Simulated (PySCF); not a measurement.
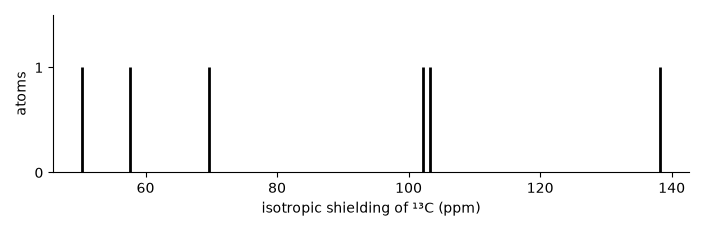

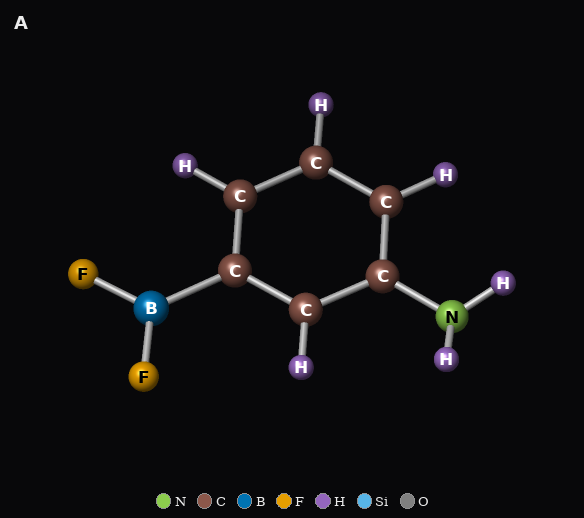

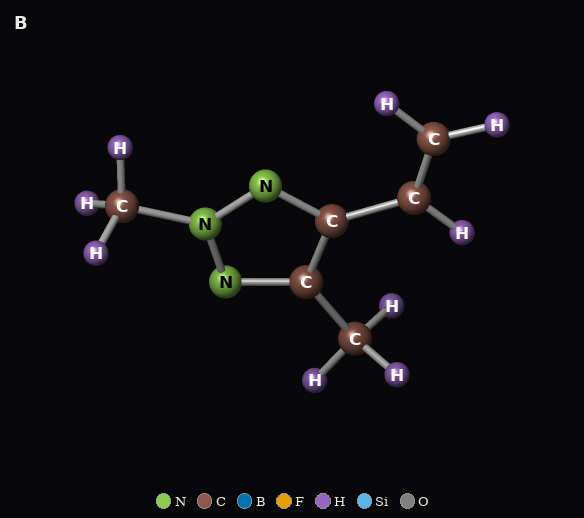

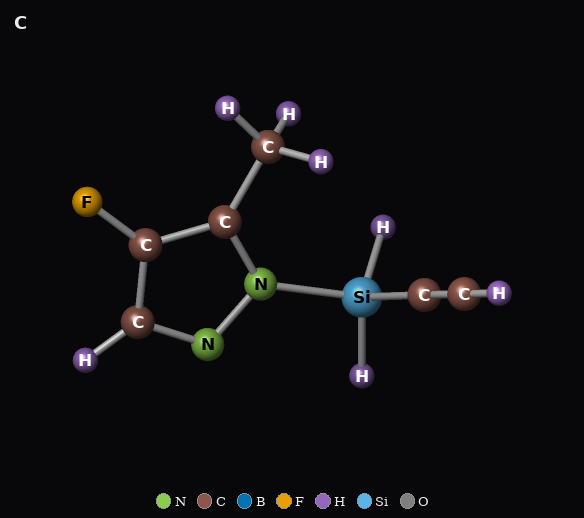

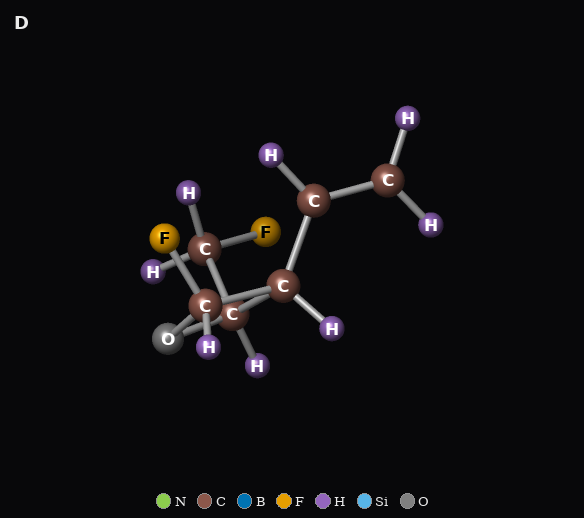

The sticks are computed shieldings of one of the molecules, for one fixed geometry (GFN2-xTB) with near-equal lines merged to their mean. Low shielding means a high chemical shift. Method: GIAO PBE0/pcSseg-1 NMR shielding, non-relativistic, gas phase (PySCF 2.14.0).

### Match the spectrum to a structure.

D, `C=C[C@@H]1[C@H](CF)O[C@@H]1F`. Its 6 C atoms give lines at 50.4, 57.6, 69.7, 102.2, 103.3, 138.2 ppm.

The geometry is semi-empirical. Around Si such bond lengths and angles can be off by a tenth of an ångström or more and by several degrees, and values that hang on the shape move with them.

Time and hardware: 4 timed runs behind this (PBE0/pcSseg-1 NMR shielding; inputs of 16 to 18 atoms) needed 60 to 73 s of wall time each, on one thread of Arm Neoverse N1. The hosts were shared with other jobs, which can slow a run.
